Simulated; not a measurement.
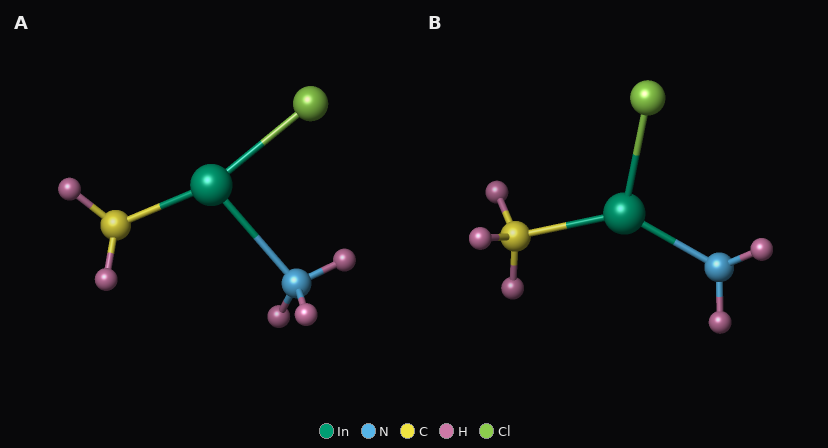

2 stationary structures of one formula. Geometries: PBE0-D4/def2-TZVP. Electronic energies: CCSD(T)/CBS (MP2 limit from def2-TZVPP and def2-QZVPP plus CCSD(T) − MP2), without zero-point energy. Each is one conformer, not always the lowest.

Rank them by energy, lowest first.

B is lowest (a minimum); A lies 1.712 eV above it (a minimum).

Give E(B) − E(A) in eV at these levels too: B3LYP-D4/def2-TZVPP; B2PLYP (frozen core)/def2-TZVPP; RHF-CCSD(T) (frozen core)/def2-TZVPP; ωB97X-V/def2-TZVPP; RHF-MP2 (frozen core)/def2-QZVPP; r2SCAN-D4/def2-TZVPP; CCSD(T)/CBS (MP2 limit from def2-TZVPP and def2-QZVPP plus CCSD(T) − MP2); B97M-V/def2-TZVPP.

| level | E(B) − E(A) (eV) |
| --- | --- |
| B3LYP-D4/def2-TZVPP | −1.680 |
| B2PLYP (frozen core)/def2-TZVPP | −1.716 |
| RHF-CCSD(T) (frozen core)/def2-TZVPP | −1.711 |
| ωB97X-V/def2-TZVPP | −1.991 |
| RHF-MP2 (frozen core)/def2-QZVPP | −1.748 |
| r2SCAN-D4/def2-TZVPP | −1.692 |
| CCSD(T)/CBS (MP2 limit from def2-TZVPP and def2-QZVPP plus CCSD(T) − MP2) | −1.712 |
| B97M-V/def2-TZVPP | −1.647 |

Run times: 14 of the runs behind this (inputs of 9 atoms) took 2.2 s to 2.1 min of wall time each (median 6.5 s), on 4 threads of Arm Neoverse V2. The hosts were shared with other jobs. The program was a development build.
